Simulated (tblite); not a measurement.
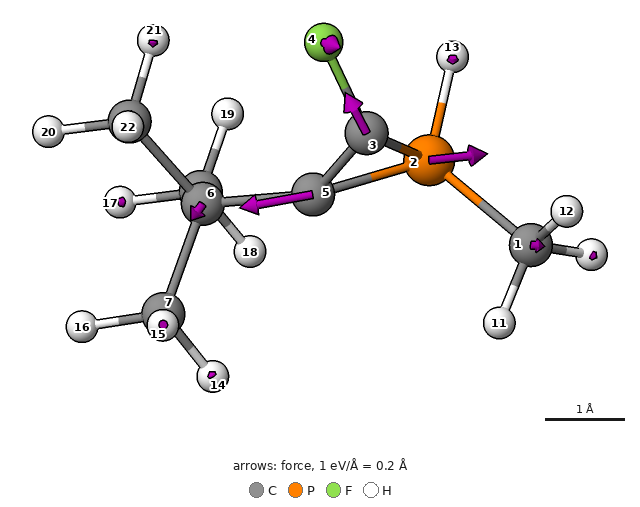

Starting geometry of C$_{7}$H$_{13}$FP (charge +1) with the computed forces as purple arrows. Style: ball-and-stick. Shown at a tilt.

These are results of tblite 0.8.0, GFN2-xTB geometry optimisation, gas phase, not measurements. 

Q: Is this structure relaxed? If not, where do the atoms go?

A: It isn't relaxed: the largest force vector, on a C atom, is 4.84 eV/Å. The final displacements have little in common with the starting forces (cosine between the two patterns 0.13). After 193 geometry steps the energy has fallen by 1.893 eV. The largest move after the best rigid fit is that of an H atom, 1.17 Å. Largest moves by element: H 1.17 Å, C 0.72 Å, F 0.58 Å, P 0.27 Å. Near-neighbour distances that change, for instance: C–P 1.697 → 1.815 Å, C–F 1.349 → 1.298 Å, H–P 1.401 → 1.383 Å, C–H 1.104 → 1.087 Å. Bond angles that change, for instance: F–C–C 120.0° → 143.9°, C–P–C 96.6° → 120.4°, P–C–F 129.3° → 146.5°.
